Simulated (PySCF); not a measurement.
**MP2/SBKJC (core potential) run of SiH2 (SMILES [SiH2])**

Aim: the vertical singlet–triplet gap of SiH2 at MP2/SBKJC (core potential), from 2 runs. The job is set up through a Python script.

The results are computed with PySCF 2.14.0.

8 further runs of the same task are left out: 8 set aside as unsound or not needed.

### Step 1. The molecule

SiH2: 3 atoms, total charge 0, spin state singlet. SMILES: `[SiH2]`. The shape is that of a PBE0-D4/def2-TZVP optimisation.

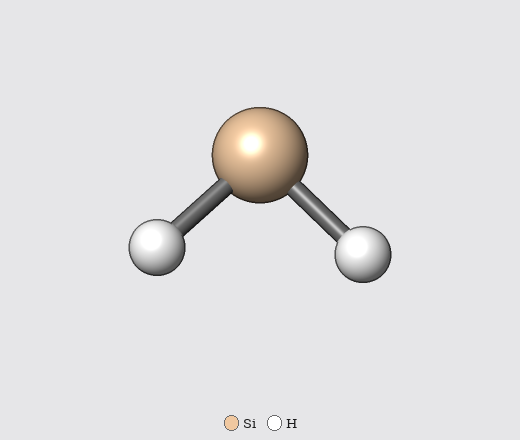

The structure, seen from a chosen angle (silicon light orange, hydrogen white).

### Step 2. A single-point energy at MP2/SBKJC (core potential)

The input, calc.py:

```python
# [SiH2]
from pyscf import gto, mp

mol = gto.M(
    atom=[
    ('Si', (-0.491200, 0.468600, -0.213600)),
    ('H', (0.840300, 0.578600, 0.522500)),
    ('H', (-0.349100, -1.047200, -0.308900)),
],
    max_memory=1860,
    spin=0,
    verbose=4,
    basis='sbkjc',
    charge=0,
    ecp={'Si': 'sbkjc'},
)

myscf = mol.RHF()
myscf.conv_tol = 1e-10
myscf.kernel()
if not myscf.converged:
    myscf = myscf.newton().run(myscf.mo_coeff, myscf.mo_occ)

pt = mp.MP2(myscf).run()
e_tot = pt.e_tot
print('E = %.10f Eh' % e_tot)
```

The run is started by

```sh
$ OMP_NUM_THREADS=1 python calc.py
```

What it wrote:

```text
PySCF version 2.14.0

[INPUT] num. atoms = 3
[INPUT] num. electrons = 6
[INPUT] charge = 0
[INPUT] spin (= nelec alpha-beta = 2S) = 0
[INPUT] symmetry False subgroup None
[INPUT] Mole.unit = angstrom
[INPUT] Symbol           X                Y                Z      unit          X                Y                Z       unit  Magmom
[INPUT]  1 Si    -0.491200000000   0.468600000000  -0.213600000000 AA   -0.928233472386   0.885525661971  -0.403645500207 Bohr   0.0
[INPUT]  2 H      0.840300000000   0.578600000000   0.522500000000 AA    1.587936862472   1.093395535673   0.987381900085 Bohr   0.0
[INPUT]  3 H     -0.349100000000  -1.047200000000  -0.308900000000 AA   -0.659703390086  -1.978921197645  -0.583736399878 Bohr   0.0

nuclear repulsion = 3.01808854715527
number of shells = 8
number of NR pGTOs = 22
number of NR cGTOs = 12
basis = sbkjc
ecp = {'Si': 'sbkjc'}

******** <class 'pyscf.scf.hf.RHF'> ********
method = RHF
initial guess = minao
damping factor = 0
level_shift factor = 0
DIIS = <class 'pyscf.scf.diis.CDIIS'>
diis_start_cycle = 1
diis_space = 8
diis_damp = 0
SCF conv_tol = 1e-10
SCF conv_tol_grad = None
SCF max_cycles = 50
direct_scf = True
direct_scf_tol = 1e-13
Set gradient conv threshold to 1e-05
Initial guess from minao.
init E= -4.17084804939996
  HOMO = -0.150417708119939  LUMO = -0.0145857560993379  gap/eV = 3.69618
cycle= 1 E= -4.78704094902035  delta_E= -0.616  |g|= 0.117  |ddm|= 1.83
  HOMO = -0.35108432104728  LUMO = -0.0212744062988457  gap/eV = 8.97458
cycle= 2 E= -4.79740303879791  delta_E= -0.0104  |g|= 0.0239  |ddm|= 0.295
  HOMO = -0.331555361382667  LUMO = -0.00144956031038901  gap/eV = 8.98264
cycle= 3 E= -4.79780843688123  delta_E= -0.000405  |g|= 0.00449  |ddm|= 0.0602
  HOMO = -0.332397167138636  LUMO = -0.00195104748693087  gap/eV = 8.99190
cycle= 4 E= -4.79782678181252  delta_E= -1.83e-05  |g|= 0.000657  |ddm|= 0.0161
  HOMO = -0.332489278601826  LUMO = -0.00197739900771454  gap/eV = 8.99369
cycle= 5 E= -4.79782724120176  delta_E= -4.59e-07  |g|= 6.51e-05  |ddm|= 0.00318
  HOMO = -0.332492141404767  LUMO = -0.00197126219989818  gap/eV = 8.99393
cycle= 6 E= -4.79782724520835  delta_E= -4.01e-09  |g|= 3.82e-06  |ddm|= 0.000285
  HOMO = -0.332492048238178  LUMO = -0.00197184653612359  gap/eV = 8.99391
cycle= 7 E= -4.79782724521935  delta_E= -1.1e-11  |g|= 3.46e-07  |ddm|= 1.24e-05
  HOMO = -0.33249206469531  LUMO = -0.00197172421189751  gap/eV = 8.99392
Extra cycle  E= -4.79782724521946  delta_E= -1.14e-13  |g|= 9.9e-08  |ddm|= 1.09e-06
converged SCF energy = -4.79782724521946

******** <class 'pyscf.mp.mp2.RMP2'> ********
nocc = 3, nmo = 12
E(RMP2) = -4.83778777219683  E_corr = -0.0399605269773668
E(SCS-RMP2) = -4.8444303879917  E_corr = -0.0466031427722374
E_corr(same-spin) = -0.00155710338531093
E_corr(oppo-spin) = -0.0384034235920559
E = -4.8377877722 Eh
```

It took 0.56 s on 1 thread of Arm Neoverse V2, shared host; peak memory 0.12 GiB.

### Step 3. The triplet

The input, input.py:

```python
from pyscf import gto, scf, mp

system = gto.M(
    atom=[
    ('Si', (-0.491200, 0.468600, -0.213600)),
    ('H', (0.840300, 0.578600, 0.522500)),
    ('H', (-0.349100, -1.047200, -0.308900)),
],
    max_memory=1860,
    verbose=4,
    ecp={'Si': 'sbkjc'},
    spin=2,
    basis='sbkjc',
)

mf = scf.UHF(system)
mf.conv_tol = 1e-10
mf.kernel()
if not mf.converged:
    mf = mf.newton().run(mf.mo_coeff, mf.mo_occ)

pt = mp.MP2(mf).run()
energy = pt.e_tot
print('E = %.10f Eh' % energy)
```

The run is started by

```sh
$ OMP_NUM_THREADS=1 python input.py
```

What it wrote:

```text
PySCF version 2.14.0

[INPUT] num. atoms = 3
[INPUT] num. electrons = 6
[INPUT] charge = 0
[INPUT] spin (= nelec alpha-beta = 2S) = 2
[INPUT] symmetry False subgroup None
[INPUT] Mole.unit = angstrom
[INPUT] Symbol           X                Y                Z      unit          X                Y                Z       unit  Magmom
[INPUT]  1 Si    -0.491200000000   0.468600000000  -0.213600000000 AA   -0.928233472386   0.885525661971  -0.403645500207 Bohr   0.0
[INPUT]  2 H      0.840300000000   0.578600000000   0.522500000000 AA    1.587936862472   1.093395535673   0.987381900085 Bohr   0.0
[INPUT]  3 H     -0.349100000000  -1.047200000000  -0.308900000000 AA   -0.659703390086  -1.978921197645  -0.583736399878 Bohr   0.0

nuclear repulsion = 3.01808854715527
number of shells = 8
number of NR pGTOs = 22
number of NR cGTOs = 12
basis = sbkjc
ecp = {'Si': 'sbkjc'}

[... 20 lines left out ...]
WARN: HOMO -0.0145857560993379 >= LUMO -0.150417708119939
[... 42 lines left out ...]
converged SCF energy = -4.78019988559734  <S^2> = 2.0072352  2S+1 = 3.0048196
[... 1 line left out ...]
******** <class 'pyscf.mp.ump2.UMP2'> ********
nocc = (np.int64(4), np.int64(2)), nmo = (12, 12)
E(UMP2) = -4.81248576280157  E_corr = -0.0322858772042312
E(SCS-UMP2) = -4.81707251003171  E_corr = -0.0368726244343731
E_corr(same-spin) = -0.0021581863969666
E_corr(oppo-spin) = -0.0301276908072646
E = -4.8124857628 Eh
```

It took 0.56 s on 1 thread of Arm Neoverse V2, shared host; peak memory 0.12 GiB.

### Step 4. What came out

Level: MP2/SBKJC (core potential).

```
                                                           quantity        value
                                              singlet: total energy  -4.83779 Eh
                      singlet: dipole moment (Hartree–Fock density)       1.11 D
                       singlet: HOMO energy (Hartree–Fock orbitals)     -9.05 eV
                       singlet: LUMO energy (Hartree–Fock orbitals)     -0.05 eV
                     singlet: HOMO–LUMO gap (Hartree–Fock orbitals)      8.99 eV
                                        singlet: correlation energy    -40.0 mEh
                                              triplet: total energy  -4.81249 Eh
                      triplet: dipole moment (Hartree–Fock density)       0.79 D
triplet: HOMO energy (Hartree–Fock orbitals) (highest over α and β)     -8.44 eV
 triplet: LUMO energy (Hartree–Fock orbitals) (lowest over α and β)     -0.22 eV
                                        triplet: correlation energy    -32.3 mEh
                         triplet: ⟨S²⟩ of the reference determinant        2.007
                   vertical energy of the triplet above the singlet     0.689 eV
```

In words: At this shape the triplet lies 0.69 eV (15.9 kcal/mol) above the singlet. Mulliken charges (triplet) of the mean-field density run from -0.10 on H2 to +0.19 on Si1.
